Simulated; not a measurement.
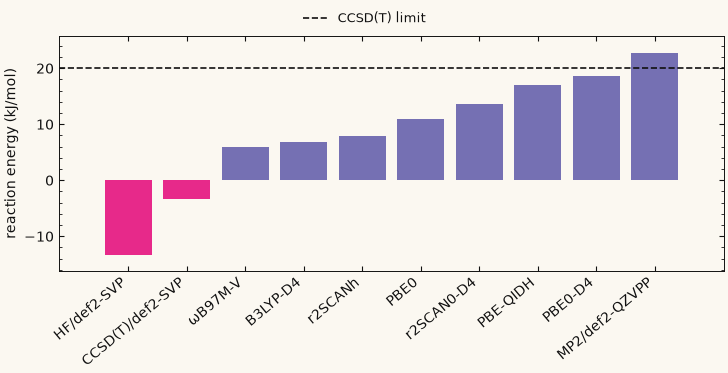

Electronic reaction energy of GaSi₂H₇S ([SiH3][S][GaH][SiH3]) + HF (F) → GaSiH₄F ([F][GaH][SiH3]) + SiH₄S ([SiH3]S) (SMILES in brackets) at several levels (functionals in def2-TZVPP unless a basis is named), isolated molecules at PBE0-D4 triple-zeta geometries, minima by their frequencies, no zero-point or thermal terms. The line is frozen-core CCSD(T) at the basis limit (MP2 extrapolated from triple and quadruple zeta, plus CCSD(T) less MP2 in a smaller set). PBE-QIDH holds a correlation term that converges slowly with the basis, so part of the distance to the limit is basis error. No dispersion term is added to r2SCANh, PBE0 and PBE-QIDH. The distance of HF/def2-SVP, CCSD(T)/def2-SVP and MP2/def2-QZVPP to the limit includes basis error. The limit lies 6.7 kJ/mol from CCSD(T)/def2-TZVPP, so the line itself is uncertain by a part of that.

Q: What range do the values span, the line included?

A: From −13.3 kJ/mol (HF/def2-SVP) to 22.8 kJ/mol (MP2/def2-QZVPP).

Q: Which level comes closest to the line (CCSD(T) limit), and which misses most?

A: Closest PBE0-D4 (18.6 kJ/mol), against 20.0 kJ/mol; farthest HF/def2-SVP (−13.3 kJ/mol).

Known limits of this run: no scalar relativity up to krypton; outer-core shells are correlated without core-valence functions, which makes the correlated values less sure; one conformer of each flexible molecule.
